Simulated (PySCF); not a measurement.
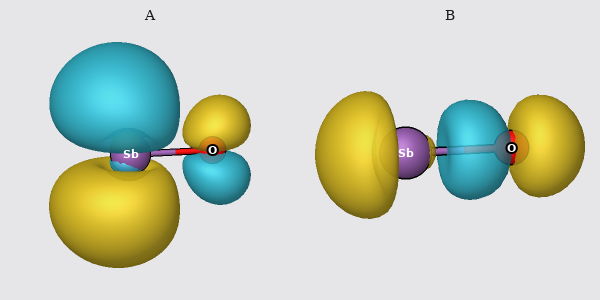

SbO (charge −1, triplet). Two frontier α-spin orbitals, each drawn at the value that holds 80 % of its norm (yellow and cyan are the two phases), in no order; of a degenerate pair one member is drawn.

Core potentials replace the inner electrons of Sb.

The calculation used PBE0/aug-cc-pVDZ(-PP), non-relativistic Hamiltonian with scalar-relativistic core potentials where named, at a bond length of 1.905 Å in PySCF.

Name the orbitals and rank them from lowest to highest energy.

Orbital B: σ, occupied in this spin, −3.18 eV; shared between the atoms (Sb 40 %, O 60 %).
Orbital A: π, occupied in this spin, 0.12 eV; mainly on Sb (85 %).
